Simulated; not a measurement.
# How the atoms sit in SrZrO₃

SrZrO₃ (space group Pm3̄m, No. 221), with a = 4.130 Å. The picture shows the structure after relaxing cell and atoms with PBEsol.

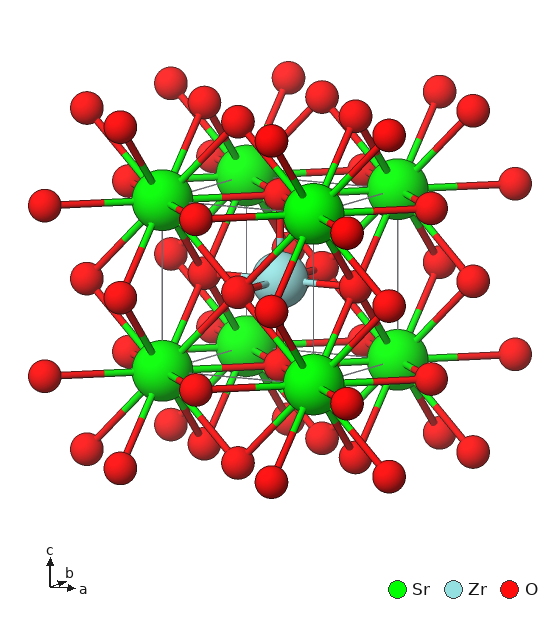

The frame is the conventional cell. Atoms beyond the cell are drawn where they complete the neighbours of those inside.

## Read from the plot

1. How many O atoms surround each Sr, and how are they arranged?
2. By how many O atoms is Zr surrounded, and in which shape?

## Answers

1. Twelve O, at the corners of a regular cuboctahedron, 2.92 Å away.
2. Six O, at the corners of a regular octahedron, 2.06 Å away.

This arrangement was built for the calculation; it isn't taken from a measured crystal.

Cost of the run (cell relaxation, PBEsol, SrZrO3, 5 atoms, k-mesh 8×8×8, cutoff 420 eV): 4 s of wall time on 4 threads of Arm Neoverse V1, shared host.
